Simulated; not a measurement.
A series of calculations on CH10Cl2O2Si2

## 1. Relaxation

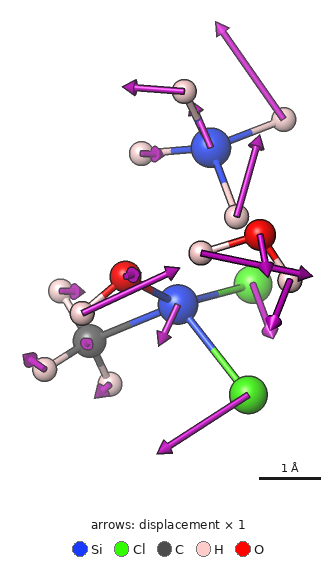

This is a relaxation of CH$_{10}$Cl$_{2}$O$_{2}$Si$_{2}$ (started from a transition state, displaced along its imaginary mode). The starting structure is drawn; purple arrows show the displacements, at their true length. The two geometries are superimposed by the best rigid fit.

Style: ball-and-stick. Shown from a free direction.

Theory: RKS PBE0-D4/def2-TZVP.

The input:
```yaml
crystal:
  periodic: [false, false, false]
  atoms:
    - {symbol: Si, position_ang: [-0.599528, 0.483072, 0.029765]}
    - {symbol: Si, position_ang: [1.906998, -0.090979, -0.618772]}
    - {symbol: Cl, position_ang: [-2.265218, 0.201865, -1.132830]}
    - {symbol: Cl, position_ang: [0.139239, 2.218939, -1.076143]}
    - {symbol: C, position_ang: [-0.909366, 1.449074, 1.591745]}
    - {symbol: H, position_ang: [-0.417599, -2.143318, -0.591573]}
    - {symbol: O, position_ang: [-0.494182, -1.096277, 0.759278]}
    - {symbol: H, position_ang: [0.538293, -0.754834, -1.077683]}
    - {symbol: O, position_ang: [-0.145000, -2.126814, -1.577378]}
    - {symbol: H, position_ang: [2.077979, 0.763008, 0.609166]}
    - {symbol: H, position_ang: [2.553271, -1.379343, -0.304368]}
    - {symbol: H, position_ang: [2.509775, 0.576674, -1.782513]}
    - {symbol: H, position_ang: [-1.510973, 0.878298, 2.299370]}
    - {symbol: H, position_ang: [0.032897, 1.704971, 2.077424]}
    - {symbol: H, position_ang: [-1.420912, 2.374652, 1.346447]}
    - {symbol: H, position_ang: [-1.116788, -1.187095, 1.483209]}
    - {symbol: H, position_ang: [-0.878685, -1.871895, -2.035242]}
basis:
  gaussian: {orbitals: def2-TZVP}
hamiltonian: {xc: pbe0, dispersion: d4}
relax: {f_tol: 0.005, max_steps: 200}
```

Run as
```bash
dft run in.yaml --threads 4 --pin off --events-out ev --progress --plain --max-ram 66560MiB --backend cuda --devices 0, --max-vram 37GiB
```

Describe the change and its energy.

The largest move after the best rigid fit is that of H12, 2.00 Å. By element the largest moves are H 2.00 Å, Cl 1.86 Å, Si 0.88 Å, O 0.81 Å, C 0.30 Å. Some distances before and after: Si1–H8 2.013 → 3.940 Å, Si1–Si2 2.652 → 4.144 Å, Si2–Cl4 2.944 → 4.230 Å, Si1–O7 1.743 → 1.615 Å. Among the angles between lasting bonds that change: Cl4–Si1–O7 155.6° → 109.8°, Cl4–Si1–C5 93.9° → 110.4°, H8–Si2–H11 94.2° → 110.3°. Among other motions, groups turn about Si1–O7 by about 145°. Over 64 accepted moves (66 points after the start) the energy falls by 2.692 eV. The largest force component goes from 3.2 to 0.0034 eV/Å. The line search rejected the trial steps at points 12, 17 of the run, counted from 0.

## 2. Relaxation

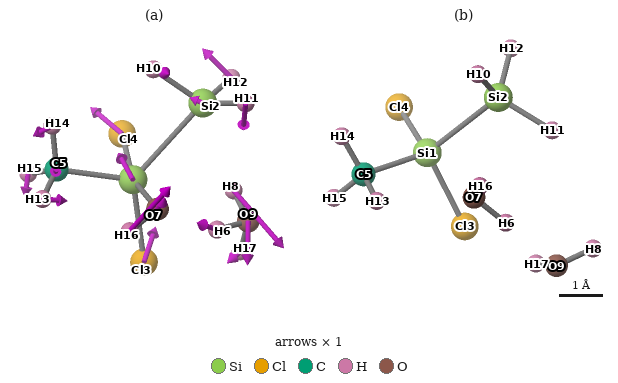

The structure of CH$_{10}$Cl$_{2}$O$_{2}$Si$_{2}$ (started from a transition state, displaced along its imaginary mode) before (left) and after (right) a relaxation, at one scale. The purple arrows give the displacements, at their true length.

The picture is a ball-and-stick view, seen at a tilt.

Theory: RKS PBE0-D4/def2-TZVP. Settings: force threshold 0.005 eV/Å; at most 200 steps.

Describe what moved and what it gained.

H8 moves most after the best rigid fit: 1.87 Å. Largest moves by element: H 1.87 Å, Cl 1.10 Å, O 1.08 Å, Si 1.06 Å, C 0.35 Å. Near-neighbour distances that change, for instance: Si2–H8 2.170 → 4.186 Å, Si1–O7 1.795 → 3.150 Å, H6–O9 1.006 → 1.819 Å, H6–O7 1.516 → 0.975 Å. New bonds form, among them: H6–O7 (1.52 → 0.98 Å). Bonds break, among them: H6–O9 (1.01 → 1.82 Å), Si1–O7 (1.79 → 3.15 Å). Among the angles between lasting bonds that change: Si2–Si1–Cl4 79.7° → 107.0°, Si1–Si2–H10 84.6° → 111.1°, Si2–Si1–Cl3 128.3° → 108.9°. After 52 accepted moves (59 points after the start) the energy has fallen by 2.316 eV. The largest force component goes from 5.7 to 0.0028 eV/Å. The line search rejected the trial steps at points 11, 17, 24, 32, 33, 44, 48 of the run, counted from 0. The run took about 210 s of wall time on a shared GPU.

## 3. Reaction

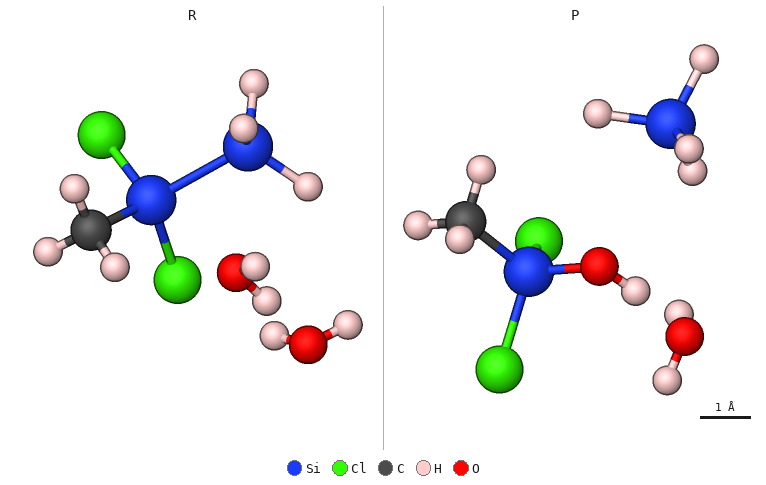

Reactant (R) and product (P) of one elementary step of CH$_{10}$Cl$_{2}$O$_{2}$Si$_{2}$. A ball-and-stick model, seen at a tilt.

Stationary points at PBE0-D4/def2-TZVP, single-point energies with CCSD(T)/CBS, SPW92 (LDA), CAM-B3LYP-D4, BLYP-D4, PBE0-D4, B2PLYP (def2-TZVPP where no basis is named). The energies are electronic, without zero-point or thermal terms, and both ends are the minima reached downhill from the saddle, with any fragments still in contact. CCSD(T)/CBS stands for a frozen-core estimate: MP2 correlation extrapolated from def2-TZVPP and def2-QZVPP, CCSD(T) minus MP2 from the smaller set.

Question: What is the transition state like, and how high is the barrier?

Answer: Counted by bonded pieces, R holds CH₆Cl₂Si₂ + H₂O + H₂O and P holds CH₄Cl₂OSi + H₂O + SiH₄. From R over the saddle to P, bonds form: O–Si (3.15 → 1.77 → 1.61 Å), H–Si (4.19 → 1.87 → 1.48 Å), H–O (1.82 → 1.01 → 0.96 Å). Bonds break: Si–Si (2.34 → 2.55 → 4.14 Å), H–O (0.98 → 1.61 → 3.07 Å), H–O (0.96 → 1.24 → 3.34 Å). The saddle has one imaginary mode, 1019i cm⁻¹. With CCSD(T)/CBS the barrier is 49.3 kcal/mol from R and 74.9 kcal/mol from P, and P lies 25.6 kcal/mol below R.

| level | barrier from R (kcal/mol) | barrier from P (kcal/mol) | P less R (kcal/mol) |
| --- | --- | --- | --- |
| CCSD(T)/CBS | 49.3 | 74.9 | −25.6 |
| SPW92 (LDA) | 24.9 | 45.1 | −20.2 |
| CAM-B3LYP-D4 | 50.2 | 77.7 | −27.5 |
| BLYP-D4 | 45.0 | 69.5 | −24.6 |
| PBE0-D4 | 44.0 | 66.5 | −22.6 |
| B2PLYP | 50.8 | 78.1 | −27.2 |

Against CCSD(T)/CBS, CAM-B3LYP-D4 comes closest on the barrier from R (+0.9 kcal/mol) and SPW92 (LDA) misses most (−24.4 kcal/mol).

The saddle point in the same view, with dashed sticks for the bonds that form or break:

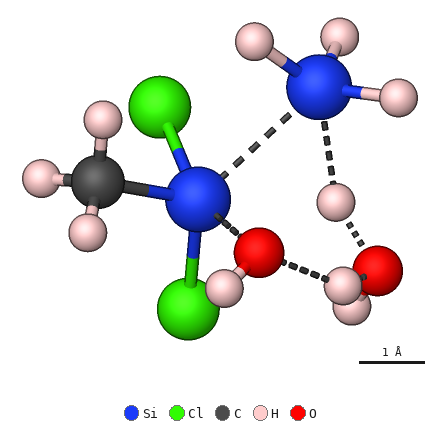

Hardware for the timed run behind this: one NVIDIA H100 GPU, with 4 threads of AMD EPYC 7R13. The host and GPU were shared with other jobs. The program was a development build.
